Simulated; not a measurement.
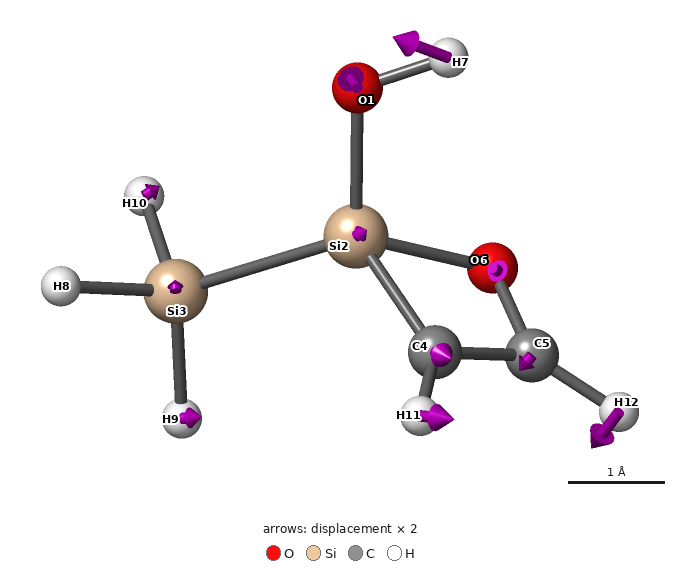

This is a relaxation of C2H6O2Si2 (coarse preliminary run). The starting structure is drawn; purple arrows show the displacements, magnified 2 times. The two geometries are superimposed by the best rigid fit.

Style: ball-and-stick. Shown from a free direction.

The start comes from a force field.

Computed with RKS PBE-D4/def2-SVP.

The input:
```yaml
crystal:
  periodic: [false, false, false]
  atoms:
    - {symbol: O, position_ang: [1.878300, 0.194900, -1.102800]}
    - {symbol: Si, position_ang: [0.434300, 0.083400, -0.239600]}
    - {symbol: Si, position_ang: [0.544800, -1.004600, 1.735100]}
    - {symbol: C, position_ang: [-0.986100, -0.101000, -1.220700]}
    - {symbol: C, position_ang: [-1.363700, 1.171300, -0.939700]}
    - {symbol: O, position_ang: [-0.365400, 1.559800, -0.170100]}
    - {symbol: H, position_ang: [1.846500, 0.961600, -1.761800]}
    - {symbol: H, position_ang: [1.004100, -2.415100, 1.550300]}
    - {symbol: H, position_ang: [-0.720500, -0.991000, 2.515800]}
    - {symbol: H, position_ang: [1.590400, -0.387800, 2.677200]}
    - {symbol: H, position_ang: [-1.557200, -0.882000, -1.780300]}
    - {symbol: H, position_ang: [-2.228500, 1.755200, -1.229400]}
basis:
  gaussian: {orbitals: def2-SVP}
hamiltonian: {xc: pbe, dispersion: d4}
relax: {f_tol: 0.03, max_steps: 200}
```

Command:
```bash
dft run in.yaml --threads 4 --pin off --events-out ev --progress --plain --max-ram 10444MiB
```

### Atoms of which element are displaced furthest, and by how much?

Hydrogen: up to 0.37 Å, against 0.24 Å for oxygen.

### What did the optimiser do to the structure, and how much energy did it gain?

After 8 geometry steps the energy has fallen by 101.4 kJ/mol. Largest force component: 6 eV/Å at the start, 0.015 eV/Å at the end. H7 moves most after the best rigid fit: 0.37 Å. Largest moves by element: H 0.37 Å, O 0.24 Å, C 0.17 Å, Si 0.08 Å. Near-neighbour distances that change, for instance: Si2–C4 1.736 → 1.852 Å, Si2–O6 1.681 → 1.786 Å, Si2–Si3 2.257 → 2.339 Å, C5–O6 1.319 → 1.378 Å. Among the angles between lasting bonds that change: C4–C5–O6 100.7° → 112.0°, O6–C5–H12 127.0° → 116.3°, O1–Si2–C4 114.7° → 123.7°. Among other motions, torsion angles change about O1–Si2 by about 30°.

Timing: the run behind this (12 atoms in its input) took 14 s (wall time) on 4 threads of Arm Neoverse V1. The host was shared with other jobs. The program was a development build.
